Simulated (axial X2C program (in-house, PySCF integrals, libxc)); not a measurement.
**Relativistic diatomic calculation for DbCl⁻**

System: DbCl⁻, single determinant with M_S = 3/2 and |Λ| = 2.
Method: PBE0, spin-free X2C-1e, Db dyall-acv3z, Cl dyall-av3z (cores contracted) (axial X2C program (in-house, PySCF integrals, libxc)).

### What the run reported

- outcome: not converged in a step after the SCF shown
- largest ⟨S²⟩ along the curve: 3.77
- hardware: 1 thread of AMD EPYC (Zen 3), 24 GiB of memory available, shared host
- wall time: 5.7 s
- peak memory: 0.91 GiB

### Diagnosis

The SCF whose log is shown converged, but a later step did not. The run therefore gave no full result.

### Input file
```
{"zs": [105, 17], "q": -1, "bas": ["dyall-acv3z", "dyall-av3z"], "levels": ["PBE0", "HF", "B97-3"], "cc": true, "r0": 2.48, "thr": -1.0, "nmax": 90, "npts": 10, "nst": 2, "ntry": 6}
```

The line is the task of a batch: nuclear charges, charge, bases, the levels to run, a first guess of the distance and further settings. This report covers PBE0 without spin-orbit coupling. The log is that of the reference distance 2.468 Å.

Launched within a batch (the task file carries these settings):
```bash
python <driver script> task.json out
```

### The program's output
```
spin-free X2C-1e  PBE0
basis functions 293  fitting functions 1323  grid points 5081
iter        total energy     max residual
   1     -39982.862795224     1.73e+01
   2     -39983.372259817     3.18e-01
   3     -39983.373795303     1.50e-01
   4     -39983.377426768     1.13e-01
   5     -39983.377776448     2.55e-02
   6     -39983.377861784     1.64e-02
   7     -39983.377877858     9.20e-03
   8     -39983.377883940     2.49e-03
   9     -39983.377885000     2.46e-03
  10     -39983.377885281     1.11e-04
  11     -39983.377885374     5.11e-04
  12     -39983.377885424     2.48e-04
  13     -39983.377885435     2.00e-05
  14     -39983.377885437     1.79e-05
converged
one-electron -54800.31558704  Coulomb 15091.19666176  exact exchange -161.17872413  xc functional -495.81172771  nuclear repulsion 382.73149169
```

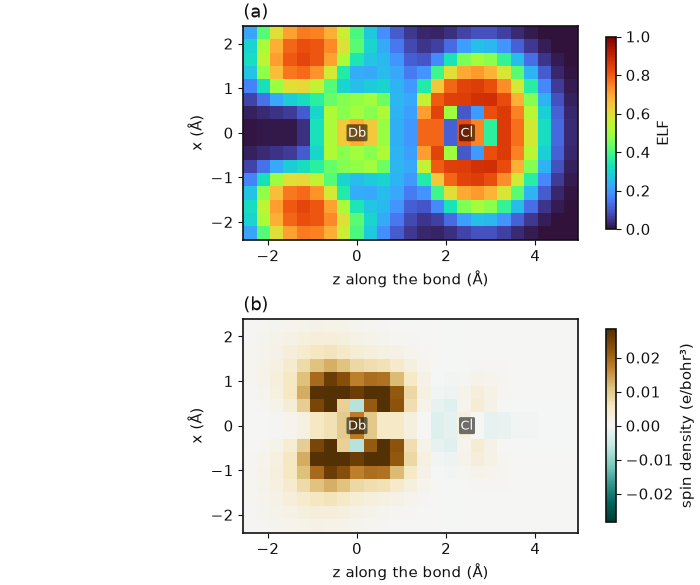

Fig. 1: (a) electron localisation function; (b) spin density, in a plane that holds the axis, at 2.47 Å, on points 0.3 Å apart (one half computed, the other mirrored); the structure near the nuclei is finer than these points.

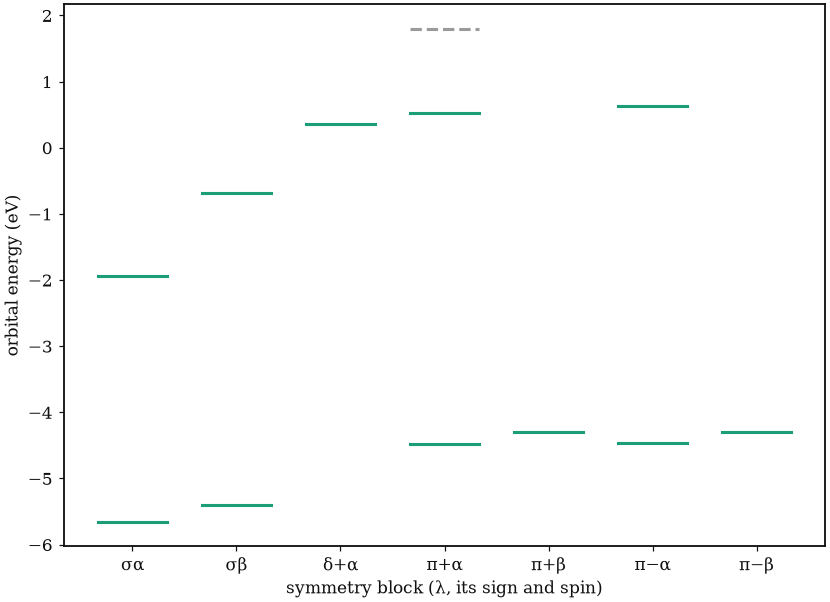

Fig. 2: Orbital energies near the frontier at 2.47 Å, filled (solid) and empty (dashed); a label such as π−α means λ = −1 and α spin. The highest filled orbital (π−α; 76 % Db d, 14 % Db p) lies at 0.63 eV, the lowest empty one (π+α; 98 % Db p) at 1.80 eV. A filled level above zero is held only by the finite basis .
